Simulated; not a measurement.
## Ga32SnP31 (charge +1): geometry relaxation (part 1 of 2)

System: Ga32SnP31 (defect cell, 64 atoms in the cell, total charge +1).
Method: DFT, PBEsol, PAW, plane waves.

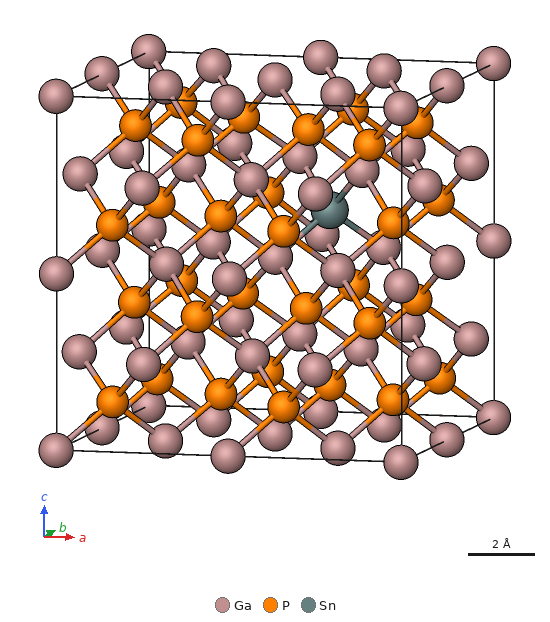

Fig. 1: The input geometry (ball-and-stick view of the cell of the calculation, seen slightly off an axis).

### Key numbers

```csv
quantity,value
outcome,converged
electrons treated,584
free energy,−148704.4559 eV
Fermi energy,7.346 eV
largest force (length of the vector) at the end,0.024 eV/Å
hardware,"8 threads of Arm Neoverse-V1, 18 GiB of memory available, shared host"
wall time,3.9 min (CPU time 29 min)
peak memory,2.6 GiB
```

### Notes

The k-point mesh is coarse for a cell of this size, so the results may not be converged.

### The input
```yaml
crystal:
  lattice:
    - [10.876976, 0.000000, 0.000000]
    - [0.000000, 10.876976, 0.000000]
    - [0.000000, 0.000000, 10.876976]
  atoms:
    - { symbol: Ga, position: [0.997943, 0.001310, 0.999045] }
    - { symbol: Ga, position: [0.999778, 0.997945, 0.498114] }
    - { symbol: Ga, position: [0.997505, 0.499033, 0.999922] }
    - { symbol: Ga, position: [0.998207, 0.500396, 0.500973] }
    - { symbol: Ga, position: [0.497470, 0.998095, 0.999917] }
    - { symbol: Ga, position: [0.500972, 0.999880, 0.500188] }
    - { symbol: Ga, position: [0.498888, 0.500515, 0.999331] }
    - { symbol: Ga, position: [0.501385, 0.495417, 0.499164] }
    - { symbol: Ga, position: [0.249008, 0.247677, 0.002964] }
    - { symbol: Ga, position: [0.250652, 0.251836, 0.501719] }
    - { symbol: Ga, position: [0.252828, 0.754105, 0.999046] }
    - { symbol: Ga, position: [0.252872, 0.748564, 0.501977] }
    - { symbol: Ga, position: [0.748508, 0.249643, 0.999112] }
    - { symbol: Ga, position: [0.748274, 0.249720, 0.501153] }
    - { symbol: Ga, position: [0.747914, 0.750792, 0.001572] }
    - { symbol: Ga, position: [0.747021, 0.746596, 0.503686] }
    - { symbol: Ga, position: [0.251771, 0.001658, 0.250130] }
    - { symbol: Ga, position: [0.247670, 0.000058, 0.748331] }
    - { symbol: Ga, position: [0.246501, 0.499780, 0.250673] }
    - { symbol: Ga, position: [0.248495, 0.499498, 0.751008] }
    - { symbol: Ga, position: [0.749594, 0.999260, 0.252253] }
    - { symbol: Ga, position: [0.750831, 0.999022, 0.749118] }
    - { symbol: Ga, position: [0.748920, 0.497770, 0.248293] }
    - { symbol: Ga, position: [0.751226, 0.500232, 0.752242] }
    - { symbol: Ga, position: [0.998468, 0.249536, 0.246003] }
    - { symbol: Ga, position: [0.000853, 0.250113, 0.748623] }
    - { symbol: Ga, position: [0.001070, 0.749154, 0.252904] }
    - { symbol: Ga, position: [0.000825, 0.751005, 0.748919] }
    - { symbol: Ga, position: [0.500566, 0.250473, 0.250932] }
    - { symbol: Ga, position: [0.497300, 0.249432, 0.748957] }
    - { symbol: Ga, position: [0.502852, 0.752006, 0.249849] }
    - { symbol: Ga, position: [0.503230, 0.751610, 0.751870] }
    - { symbol: P, position: [0.128891, 0.123608, 0.124872] }
    - { symbol: P, position: [0.127777, 0.125130, 0.623742] }
    - { symbol: P, position: [0.123142, 0.625448, 0.126044] }
    - { symbol: P, position: [0.129082, 0.625648, 0.625004] }
    - { symbol: P, position: [0.623411, 0.128677, 0.126719] }
    - { symbol: P, position: [0.624779, 0.123511, 0.623527] }
    - { symbol: P, position: [0.624219, 0.627198, 0.125729] }
    - { symbol: P, position: [0.375224, 0.376655, 0.123328] }
    - { symbol: P, position: [0.375815, 0.372783, 0.626639] }
    - { symbol: P, position: [0.377089, 0.875496, 0.123566] }
    - { symbol: P, position: [0.377226, 0.877535, 0.628718] }
    - { symbol: P, position: [0.874564, 0.374526, 0.124421] }
    - { symbol: P, position: [0.875147, 0.376172, 0.623864] }
    - { symbol: P, position: [0.875915, 0.874425, 0.122274] }
    - { symbol: P, position: [0.872173, 0.874680, 0.625197] }
    - { symbol: P, position: [0.373693, 0.124055, 0.373878] }
    - { symbol: P, position: [0.376809, 0.120883, 0.872644] }
    - { symbol: P, position: [0.371544, 0.624299, 0.376712] }
    - { symbol: P, position: [0.374907, 0.624329, 0.873634] }
    - { symbol: P, position: [0.875335, 0.121357, 0.372876] }
    - { symbol: P, position: [0.874276, 0.122254, 0.875958] }
    - { symbol: P, position: [0.875261, 0.621894, 0.375663] }
    - { symbol: P, position: [0.878409, 0.622864, 0.875432] }
    - { symbol: P, position: [0.124770, 0.373949, 0.374469] }
    - { symbol: P, position: [0.128064, 0.374101, 0.873716] }
    - { symbol: P, position: [0.128049, 0.874080, 0.372463] }
    - { symbol: P, position: [0.125610, 0.875569, 0.875265] }
    - { symbol: P, position: [0.622825, 0.374498, 0.374210] }
    - { symbol: P, position: [0.628242, 0.378280, 0.878894] }
    - { symbol: P, position: [0.625573, 0.876589, 0.375789] }
    - { symbol: P, position: [0.623896, 0.873497, 0.873602] }
    - { symbol: Sn, position: [0.623754, 0.625382, 0.620187] }
  symmetry: { detect: false }
kpoints:
  mp_grid: { grid: [1, 1, 1], shift: [0.25, 0.25, 0.25] }
hamiltonian:
  xc: pbesol
total_charge: 1
scf:
  occupations: { method: fermi_dirac, width: 0.01 }
relax:
  f_tol: 0.03
  max_steps: 80
  escape_saddle: false
  adjacent_minimum: "off"
output:
  forces: true
  eigenvalues: true
  populations: true
  charged_corrections: { epsilon: 11.1 }
```

Launch command:
```bash
dft run in.yaml --threads 8 --pin off --max-ram 17100MiB --runs-dir r --events-out ev --progress --plain
```

### The program's output
```
Pseudopotentials: kind: paw
Functional definition: PBEsol
  exchange = pbesol_x
  correlation = pbesol_c
Crystal: 64 atoms, lattice volume = 1286.840 Å³
Basis set: ecut = 420 eV, 25269 PW (Γ), exchange–correlation on 150×150×150 points (8 copies of the dense FFT grid, shifted against one another)
Bands: 356, of which v1, the nominal top of the filled ones, is band 292 counted from 1 (291 counted from 0)
Symmetry: 1 space group operations
k-points: 1
Non-local potential: Ga, projectors of the file, l = 0: 2, l = 1: 2, l = 2: 3, l = 3: 1
Non-local potential: P, projectors of the file, l = 0: 2, l = 1: 2, l = 2: 2
Non-local potential: Sn, projectors of the file, l = 0: 2, l = 1: 2, l = 2: 2, l = 3: 2
PAW form: soft (Blöchl's): semilocal exchange-correlation on the pseudo side does not see the compensation charge
PAW frozen core: Ga, regenerated for the run's functional, and the local potential with it (the file was generated under x = pbe(κ = 0.804, μ = 0.2195149727645171), c = pbe(β = 0.06672455060314922))
PAW frozen core: P, regenerated for the run's functional, and the local potential with it (the file was generated under x = pbe(κ = 0.804, μ = 0.2195149727645171), c = pbe(β = 0.06672455060314922))
PAW frozen core: Sn, regenerated for the run's functional, and the local potential with it (the file was generated under x = pbe(κ = 0.804, μ = 0.2195149727645171), c = pbe(β = 0.06672455060314922))
PAW one-centre angular grid: Ga, 590 points (default); XC on 64 Gauss nodes
PAW one-centre angular grid: P, 110 points (default); XC on 64 Gauss nodes
PAW one-centre angular grid: Sn, 590 points (default); XC on 64 Gauss nodes
Initial density: superposition of atomic densities (neutral atoms scaled as one to the charged cell's electrons: chi_scale 0, normalization atom), corrected by the library's trained network
Initial wavefunctions: pseudopotential atomic-orbital guess
Functional: x = pbesol(κ = 0.804, μ = 0.12345679012345678), c = pbesol(β = 0.046)
SCF iter   1: F=—  HF=-148703.291891 eV  |F-HF|=—  |Δ(HF+E_count)|=         —  Δρ=7.13e-3  dr2=1.14e0  ethr=1.77e-3  ⟨swp⟩=8.0  Hψ=1452  notcnv=0
preconditioner: auto → LDOS  [insulator: Δε(μ)=0.083 eV  Ē_g=14.170 eV  σ=0.010 eV  W_gap=0.97  n_scr=304 (ndim 8)  ℏωp=25.0 eV  f_vac=0.012  D(μ)=6.21/eV (n_scr^D=18)  ε∞_Penn≈4.1  β→1.0]
SCF iter   2: F=—  HF=-148703.312074 eV  |F-HF|=—  |Δ(HF+E_count)|=   2.02e-2  Δρ=6.63e-3  dr2=1.03e0  ethr=1.95e-4  ⟨swp⟩=3.0  Hψ=711  notcnv=0  defer=59
preconditioner: auto → Kerker (q_TF=auto, 2.392 Å⁻¹)  [metal: Δε(μ)=0.004 eV  Ē_g=13.876 eV  σ=0.010 eV  W_gap=0.09  n_scr=304 (ndim 8)  ℏωp=25.0 eV  f_vac=0.004  D(μ)=99.17/eV (n_scr^D=1140)  β→0.5]
SCF iter   3: F=—  HF=-148702.955831 eV  |F-HF|=—  |Δ(HF+E_count)|=   3.56e-1  Δρ=1.23e-3  dr2=2.86e-2  ethr=1.76e-4  ⟨swp⟩=3.0  Hψ=593  notcnv=0  defer=59
preconditioner: auto → Resta (q_TF=auto, 2.392 Å⁻¹)  ε∞=4.2  [insulator: Δε(μ)=0.041 eV  Ē_g=14.055 eV  σ=0.010 eV  W_gap=0.77  n_scr=304 (ndim 8)  ℏωp=25.0 eV  f_vac=0.007  D(μ)=41.14/eV (n_scr^D=304)  ε∞_Penn≈4.2]
SCF iter   4: F=—  HF=-148702.954126 eV  |F-HF|=—  |Δ(HF+E_count)|=   1.70e-3  Δρ=4.91e-4  dr2=4.89e-3  ethr=4.90e-6  ⟨swp⟩=4.0  Hψ=687  notcnv=0  defer=59
SCF iter   5: F=—  HF=-148702.953571 eV  |F-HF|=—  |Δ(HF+E_count)|=   5.56e-4  Δρ=1.83e-4  dr2=6.58e-4  ethr=8.36e-7  ⟨swp⟩=2.0  Hψ=457  notcnv=0  defer=59
SCF iter   6: F=—  HF=-148702.953647 eV  |F-HF|=—  |Δ(HF+E_count)|=   7.66e-5  Δρ=9.14e-5  dr2=1.92e-4  ethr=1.13e-7  ⟨swp⟩=2.0  Hψ=589  notcnv=0  defer=59
SCF iter   7: F=-148702.953641 eV  HF=-148702.953638 eV  |F-HF|=3.22e-6  |Δ(HF+E_count)|=   9.00e-6  Δρ=2.89e-5  dr2=1.33e-5  ethr=3.85e-9  ⟨swp⟩=11.0  Hψ=2115  notcnv=0
SCF 1 converged in 7 iterations: F = -148702.953641 eV  dr2 = 1.33e-5
  greatest PAW one-centre occupation: 0.994 electrons in one spin orbital (limit 2), on the Ga atom at site 25 (counted from 0), in its partial waves of l = 2
relax step   1: F+E_penalty+E_count = -148702.95364138 eV  Δ(F+E_penalty+E_count) = +0.000e0 eV  max|allowed force component| = 2.304e0 eV/Å  Δτ_max = 0.0000 Å  (7 SCF iters, dr2 threshold 2.25e-5 eV, accepted)
Initial density: handed on by an earlier stage of this run
Initial wavefunctions: those handed on with the density
iter 1 solved again at ethr=1.15e-4 eV; its pass at ethr=3.10e-3 eV (dr2=6.70e-1 eV) is discarded
SCF iter   1: F=—  HF=-148704.381910 eV  |F-HF|=—  |Δ(HF+E_count)|=         —  Δρ=6.47e-3  dr2=6.72e-1  ethr=1.15e-4  ⟨swp⟩=2.0  Hψ=1352  notcnv=0  defer=59
preconditioner: auto → Resta (q_TF=auto, 2.392 Å⁻¹)  ε∞=4.2  [insulator: Δε(μ)=0.048 eV  Ē_g=14.012 eV  σ=0.010 eV  W_gap=0.84  n_scr=304 (ndim 8)  ℏωp=25.0 eV  f_vac=0.005  D(μ)=30.01/eV (n_scr^D=178)  ε∞_Penn≈4.2]
SCF iter   2: F=—  HF=-148704.297185 eV  |F-HF|=—  |Δ(HF+E_count)|=   8.47e-2  Δρ=3.18e-3  dr2=9.81e-2  ethr=1.15e-4  ⟨swp⟩=2.0  Hψ=439  notcnv=0  defer=59
preconditioner: auto → Kerker (q_TF=auto, 2.392 Å⁻¹)  [metal: Δε(μ)=0.014 eV  Ē_g=14.006 eV  σ=0.010 eV  W_gap=0.35  n_scr=304 (ndim 8)  ℏωp=25.0 eV  f_vac=0.004  D(μ)=88.04/eV (n_scr^D=948)]
SCF iter   3: F=—  HF=-148704.288529 eV  |F-HF|=—  |Δ(HF+E_count)|=   8.66e-3  Δρ=1.43e-3  dr2=2.10e-2  ethr=1.68e-5  ⟨swp⟩=2.0  Hψ=558  notcnv=0  defer=59
preconditioner: auto → Resta (q_TF=auto, 2.392 Å⁻¹)  ε∞=4.2  [insulator: Δε(μ)=0.030 eV  Ē_g=14.009 eV  σ=0.010 eV  W_gap=0.63  n_scr=304 (ndim 8)  ℏωp=25.0 eV  f_vac=0.004  D(μ)=60.41/eV (n_scr^D=514)  ε∞_Penn≈4.2]
SCF iter   4: F=—  HF=-148704.287525 eV  |F-HF|=—  |Δ(HF+E_count)|=   1.00e-3  Δρ=5.70e-4  dr2=1.16e-2  ethr=3.59e-6  ⟨swp⟩=3.0  Hψ=440  notcnv=0  defer=59
SCF iter   5: F=—  HF=-148704.286924 eV  |F-HF|=—  |Δ(HF+E_count)|=   6.01e-4  Δρ=2.50e-4  dr2=1.71e-3  ethr=1.98e-6  ⟨swp⟩=2.0  Hψ=394  notcnv=0  defer=59
SCF iter   6: F=—  HF=-148704.286820 eV  |F-HF|=—  |Δ(HF+E_count)|=   1.03e-4  Δρ=9.28e-5  dr2=3.14e-4  ethr=2.92e-7  ⟨swp⟩=2.0  Hψ=590  notcnv=0  defer=59
SCF iter   7: F=-148704.286763 eV  HF=-148704.286815 eV  |F-HF|=5.22e-5  |Δ(HF+E_count)|=   5.42e-6  Δρ=3.96e-5  dr2=5.01e-5  ethr=1.71e-8  ⟨swp⟩=12.0  Hψ=1957  notcnv=0
SCF 2 converged in 7 iterations: F = -148704.286763 eV  dr2 = 5.01e-5
  greatest PAW one-centre occupation: 0.994 electrons in one spin orbital (limit 2), on the Ga atom at site 9 (counted from 0), in its partial waves of l = 2
relax step   2: F+E_penalty+E_count = -148704.28676286 eV  Δ(F+E_penalty+E_count) = -1.333e0 eV  max|allowed force component| = 4.642e-1 eV/Å  Δτ_max = 0.1958 Å  (7 SCF iters, dr2 threshold 1.00e-4 eV, accepted)
SCF iter   1: F=—  HF=-148704.430952 eV  |F-HF|=—  |Δ(HF+E_count)|=         —  Δρ=3.19e-3  dr2=2.20e-1  ethr=2.19e-4  ⟨swp⟩=5.0  Hψ=779  notcnv=0  defer=59
preconditioner: auto → Resta (q_TF=auto, 2.392 Å⁻¹)  ε∞=4.2  [insulator: Δε(μ)=0.086 eV  Ē_g=14.013 eV  σ=0.010 eV  W_gap=0.97  n_scr=304 (ndim 8)  ℏωp=25.0 eV  f_vac=0.004  D(μ)=5.23/eV (n_scr^D=18)  ε∞_Penn≈4.2]
relax step   3: F+E_penalty+E_count = -148704.39619738 eV  Δ(F+E_penalty+E_count) = -1.094e-1 eV  max|allowed force component| = 4.667e-1 eV/Å  Δτ_max = 0.0844 Å  (7 SCF iters, dr2 threshold 1.35e-5 eV, accepted)
preconditioner: auto → Resta (q_TF=auto, 2.392 Å⁻¹)  ε∞=4.2  [insulator: Δε(μ)=0.107 eV  Ē_g=14.009 eV  σ=0.010 eV  W_gap=0.99  n_scr=304 (ndim 8)  ℏωp=25.0 eV  f_vac=0.004  D(μ)=1.93/eV (n_scr^D=0)  ε∞_Penn≈4.2]
relax step   4: F+E_penalty+E_count = -148704.43930664 eV  Δ(F+E_penalty+E_count) = -4.311e-2 eV  max|allowed force component| = 1.791e-1 eV/Å  Δτ_max = 0.0769 Å  (6 SCF iters, dr2 threshold 1.36e-5 eV, accepted)
preconditioner: auto → Resta (q_TF=auto, 2.392 Å⁻¹)  ε∞=4.2  [insulator: Δε(μ)=0.425 eV  Ē_g=14.011 eV  σ=0.010 eV  W_gap=1.00  n_scr=304 (ndim 8)  ℏωp=25.0 eV  f_vac=0.004  D(μ)=0.00/eV (n_scr^D=0)  ε∞_Penn≈4.2]
relax step   5: F+E_penalty+E_count = -148704.37399832 eV  Δ(F+E_penalty+E_count) = +6.531e-2 eV  max|allowed force component| = 4.152e-1 eV/Å  Δτ_max = 0.1270 Å  (6 SCF iters, dr2 threshold 4.73e-6 eV, rejected (line search))
preconditioner: auto → Resta (q_TF=auto, 2.392 Å⁻¹)  ε∞=4.2  [insulator: Δε(μ)=0.092 eV  Ē_g=14.018 eV  σ=0.010 eV  W_gap=0.98  n_scr=304 (ndim 8)  ℏωp=25.0 eV  f_vac=0.004  D(μ)=3.90/eV (n_scr^D=6)  ε∞_Penn≈4.2]
relax step   6: F+E_penalty+E_count = -148704.45231870 eV  Δ(F+E_penalty+E_count) = -1.301e-2 eV  max|allowed force component| = 4.646e-2 eV/Å  Δτ_max = 0.0298 Å  (9 SCF iters, accepted)
preconditioner: auto → Resta (q_TF=auto, 2.392 Å⁻¹)  ε∞=4.2  [insulator: Δε(μ)=0.170 eV  Ē_g=14.003 eV  σ=0.010 eV  W_gap=1.00  n_scr=304 (ndim 8)  ℏωp=25.0 eV  f_vac=0.004  D(μ)=0.08/eV (n_scr^D=0)  ε∞_Penn≈4.2]
relax step   7: F+E_penalty+E_count = -148704.45315092 eV  Δ(F+E_penalty+E_count) = -8.322e-4 eV  max|allowed force component| = 4.240e-2 eV/Å  Δτ_max = 0.0168 Å  (7 SCF iters, accepted)
preconditioner: auto → Resta (q_TF=auto, 2.392 Å⁻¹)  ε∞=4.2  [insulator: Δε(μ)=0.147 eV  Ē_g=14.003 eV  σ=0.010 eV  W_gap=1.00  n_scr=304 (ndim 8)  ℏωp=25.0 eV  f_vac=0.004  D(μ)=0.25/eV (n_scr^D=0)  ε∞_Penn≈4.2]
relax step   8: F+E_penalty+E_count = -148704.45370497 eV  Δ(F+E_penalty+E_count) = -5.540e-4 eV  max|allowed force component| = 1.794e-2 eV/Å  Δτ_max = 0.0052 Å  (6 SCF iters, accepted)
preconditioner: auto → Resta (q_TF=auto, 2.392 Å⁻¹)  ε∞=4.2  [insulator: Δε(μ)=0.146 eV  Ē_g=14.003 eV  σ=0.010 eV  W_gap=1.00  n_scr=304 (ndim 8)  ℏωp=25.0 eV  f_vac=0.004  D(μ)=0.27/eV (n_scr^D=0)  ε∞_Penn≈4.2]
relax step   9: F+E_penalty+E_count = -148704.45402888 eV  Δ(F+E_penalty+E_count) = -3.239e-4 eV  max|allowed force component| = 1.746e-2 eV/Å  Δτ_max = 0.0057 Å  (6 SCF iters, accepted)
preconditioner: auto → Resta (q_TF=auto, 2.392 Å⁻¹)  ε∞=4.2  [insulator: Δε(μ)=0.176 eV  Ē_g=14.005 eV  σ=0.010 eV  W_gap=1.00  n_scr=304 (ndim 8)  ℏωp=25.0 eV  f_vac=0.004  D(μ)=0.06/eV (n_scr^D=0)  ε∞_Penn≈4.2]
SCF iter   4: F=—  HF=-148704.456314 eV  |F-HF|=—  |Δ(HF+E_count)|=   2.61e-4  Δρ=1.04e-4  dr2=1.75e-4  ethr=2.96e-7  ⟨swp⟩=3.0  Hψ=591  notcnv=0  defer=59
SCF iter   5: F=—  HF=-148704.456292 eV  |F-HF|=—  |Δ(HF+E_count)|=   2.19e-5  Δρ=2.92e-5  dr2=1.20e-5  ethr=3.00e-8  ⟨swp⟩=2.0  Hψ=589  notcnv=0  defer=59
SCF iter   6: F=—  HF=-148704.455376 eV  |F-HF|=—  |Δ(HF+E_count)|=   9.16e-4  Δρ=1.03e-5  dr2=1.76e-6  ethr=2.06e-9  ⟨swp⟩=3.0  Hψ=590  notcnv=0  defer=59
SCF iter   7: F=—  HF=-148704.455376 eV  |F-HF|=—  |Δ(HF+E_count)|=   2.25e-7  Δρ=3.31e-6  dr2=2.27e-7  ethr=3.01e-10  ⟨swp⟩=2.0  Hψ=590  notcnv=0  defer=59
SCF iter   8: F=-148704.455376 eV  HF=-148704.455376 eV  |F-HF|=1.70e-8  |Δ(HF+E_count)|=   7.70e-8  Δρ=1.37e-6  dr2=4.03e-8  ethr=1.71e-11  ⟨swp⟩=13.0  Hψ=1832  notcnv=0
SCF 10 converged in 8 iterations: F = -148704.455376 eV  dr2 = 4.03e-8
  greatest PAW one-centre occupation: 0.994 electrons in one spin orbital (limit 2), on the Ga atom at site 31 (counted from 0), in its partial waves of l = 2
relax step  10: F+E_penalty+E_count = -148704.45537606 eV  Δ(F+E_penalty+E_count) = -1.347e-3 eV  max|allowed force component| = 3.629e-2 eV/Å  Δτ_max = 0.0385 Å  (8 SCF iters, accepted)
SCF iter   1: F=—  HF=-148704.459260 eV  |F-HF|=—  |Δ(HF+E_count)|=         —  Δρ=8.89e-4  dr2=1.93e-2  ethr=4.98e-5  ⟨swp⟩=3.0  Hψ=490  notcnv=0  defer=59
preconditioner: auto → Resta (q_TF=auto, 2.392 Å⁻¹)  ε∞=4.2  [insulator: Δε(μ)=0.163 eV  Ē_g=14.003 eV  σ=0.010 eV  W_gap=1.00  n_scr=304 (ndim 8)  ℏωp=25.0 eV  f_vac=0.004  D(μ)=0.12/eV (n_scr^D=0)  ε∞_Penn≈4.2]
SCF iter   2: F=—  HF=-148704.457162 eV  |F-HF|=—  |Δ(HF+E_count)|=   2.10e-3  Δρ=3.22e-4  dr2=3.01e-3  ethr=3.31e-6  ⟨swp⟩=2.0  Hψ=510  notcnv=0  defer=59
SCF iter   3: F=—  HF=-148704.456803 eV  |F-HF|=—  |Δ(HF+E_count)|=   3.59e-4  Δρ=2.02e-4  dr2=3.08e-4  ethr=5.16e-7  ⟨swp⟩=2.0  Hψ=432  notcnv=0  defer=59
SCF iter   4: F=—  HF=-148704.455863 eV  |F-HF|=—  |Δ(HF+E_count)|=   9.40e-4  Δρ=4.40e-5  dr2=2.25e-5  ethr=5.27e-8  ⟨swp⟩=3.0  Hψ=590  notcnv=0  defer=59
SCF iter   5: F=—  HF=-148704.455858 eV  |F-HF|=—  |Δ(HF+E_count)|=   5.20e-6  Δρ=1.17e-5  dr2=1.63e-6  ethr=3.85e-9  ⟨swp⟩=2.0  Hψ=588  notcnv=0  defer=59
SCF iter   6: F=-148704.455857 eV  HF=-148704.455857 eV  |F-HF|=3.75e-8  |Δ(HF+E_count)|=   2.78e-7  Δρ=3.91e-6  dr2=1.88e-7  ethr=2.14e-10  ⟨swp⟩=11.0  Hψ=1636  notcnv=0
SCF 11 converged in 6 iterations: F = -148704.455857 eV  dr2 = 1.88e-7
relax step  11: F+E_penalty+E_count = -148704.45585749 eV  Δ(F+E_penalty+E_count) = -4.814e-4 eV  max|allowed force component| = 1.838e-2 eV/Å  Δτ_max = 0.0166 Å  (6 SCF iters, dr2 threshold 1.25e-6 eV, accepted)
iter 1 solved again at ethr=3.24e-11 eV; its pass at ethr=3.10e-3 eV (dr2=1.89e-7 eV) is discarded
SCF iter   1: F=—  HF=-148704.455838 eV  |F-HF|=—  |Δ(HF+E_count)|=         —  Δρ=3.92e-6  dr2=1.89e-7  ethr=3.24e-11  ⟨swp⟩=1.0  Hψ=828  notcnv=0
preconditioner: auto → Resta (q_TF=auto, 2.392 Å⁻¹)  ε∞=4.2  [insulator: Δε(μ)=0.159 eV  Ē_g=14.003 eV  σ=0.010 eV  W_gap=1.00  n_scr=304 (ndim 8)  ℏωp=25.0 eV  f_vac=0.004  D(μ)=0.14/eV (n_scr^D=0)  ε∞_Penn≈4.2]
SCF iter   2: F=-148704.455858 eV  HF=-148704.455857 eV  |F-HF|=2.92e-8  |Δ(HF+E_count)|=   1.99e-5  Δρ=2.29e-6  dr2=7.37e-8  ethr=1.71e-11  ⟨swp⟩=2.0  Hψ=1234  notcnv=0
SCF 12 converged in 2 iterations: F = -148704.455858 eV  dr2 = 7.37e-8
relax step  12: F+E_penalty+E_count = -148704.45585752 eV  Δ(F+E_penalty+E_count) = -2.468e-8 eV  max|allowed force component| = 1.840e-2 eV/Å  Δτ_max = 0.0000 Å  (2 SCF iters, accepted)
```

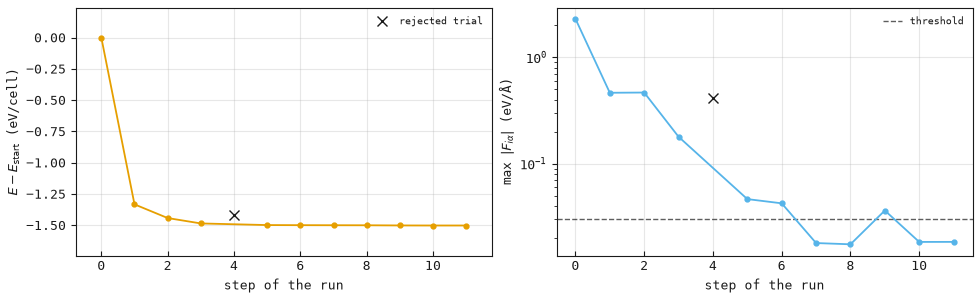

Fig. 2: Progress of the relaxation, step by step (the first geometry is step 0 here and step 1 in the log).
